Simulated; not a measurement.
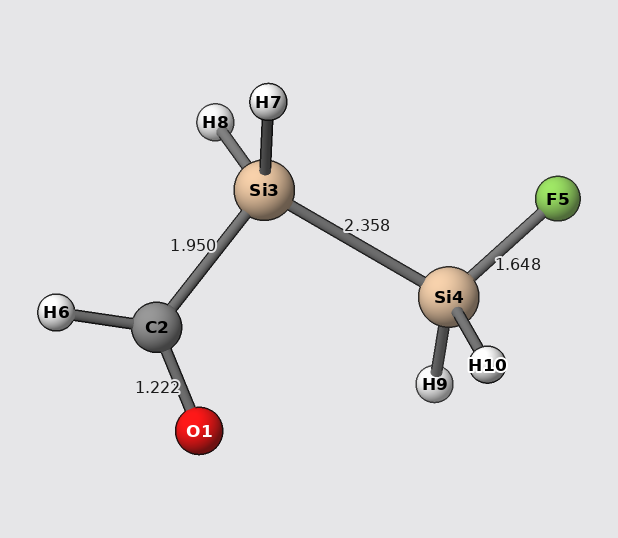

Bond lengths are marked in Å; every bond is drawn as one stick. Computed geometry: PBE-D4/def2-SVP optimisation. No frequency run is at hand to confirm it as a minimum.

### Assign a bond order to each marked bond.

O1–C2 double; C2–Si3 single; Si3–Si4 single; Si4–F5 single.

### Write the SMILES.

O=C[SiH2][SiH2]F

Run time: the calculation behind this (10 atoms in its input) took 24 s (wall time) on 4 threads of Arm Neoverse V1. The host was shared with other jobs. The program was a development build.
